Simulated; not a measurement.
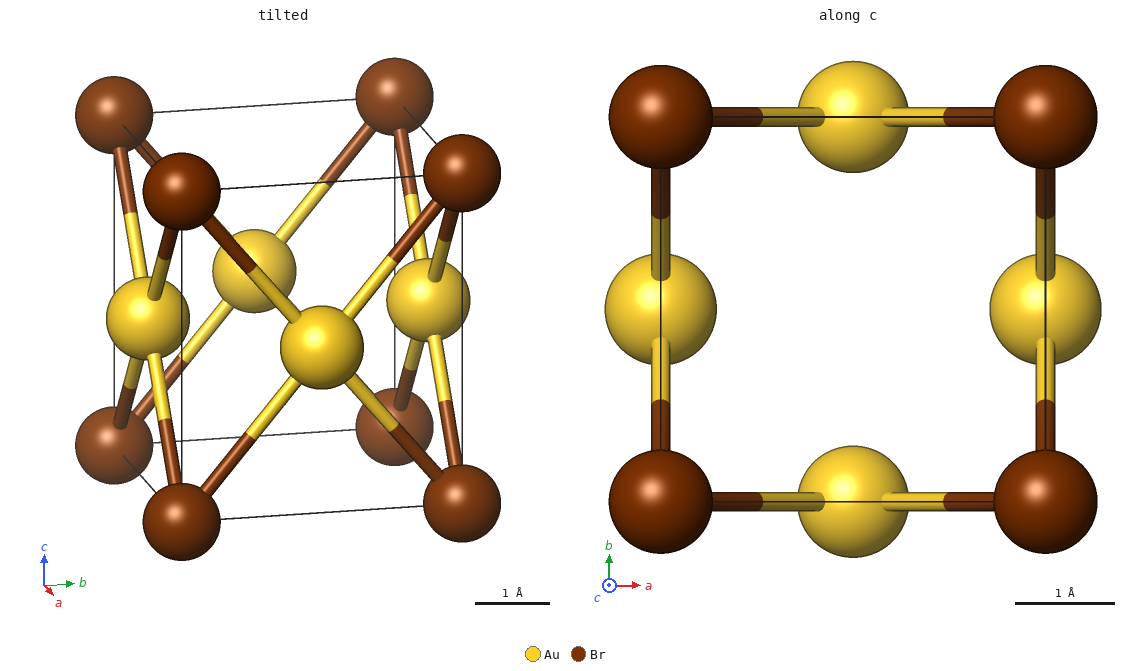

We look at a ball-and-stick model of the crystal slightly off an axis and along the c axis. One conventional unit cell is framed, with atoms on its boundary repeated. Cell: a = 3.92 Å, b = 3.92 Å, c = 4.67 Å, α = 90.00°, β = 90.00°, γ = 90.00°.

The structure was taken from a structure type filled with these elements by a generator (whether the compound takes this form wasn't checked). Earlier steps of the study may have refined or changed the cell and positions. A calculation with the program used it as input.

### Summary of the structure:

Chemical formula Au₂Br. Space group P4/mmm (No. 123), lattice primitive tetragonal. Content of the cell: 2 Au, 1 Br (Z = 1). The Br atoms are each bonded to eight Au at about 3.1 Å. Not all metal-metal contacts are counted. The bonds build a three-dimensional framework.

The calculation used an electronic-structure code, DFT PBE, scalar-relativistic, plane waves, PAW, with plane-wave cutoff 420 eV, k-mesh 12×12×10, Gaussian smearing of 0.1 eV, no spin polarisation.

### How large a gap does the method give, if there is one?

A metal: bands cross the Fermi level.

### What net charge does each kind of atom have (Bader)?

Au +0.08 e; Br -0.15 e.

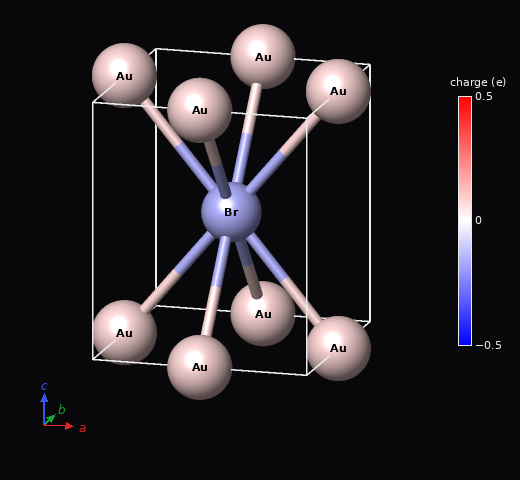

The atoms coloured by those charges. The run's cell of 3 atoms is drawn, so axes and origin can differ from the first picture.

### Do the forces and the stress vanish for this geometry?

Yes. All forces vanish to within 0.01 eV/Å. The pressure is 0.0 GPa, close to zero.

Cost: the PBE single point behind this (3 atoms in its input) needed 46 s (wall time) on one thread of Arm Neoverse V2, with a peak memory of 0.59 GiB. Launch command: `dft run input.yaml --threads 1 --pin off --max-ram 2048MiB --backend cpu --events-out ev --progress --plain --runs-dir out`. The host was shared, so the time is rough. The program was a development build.
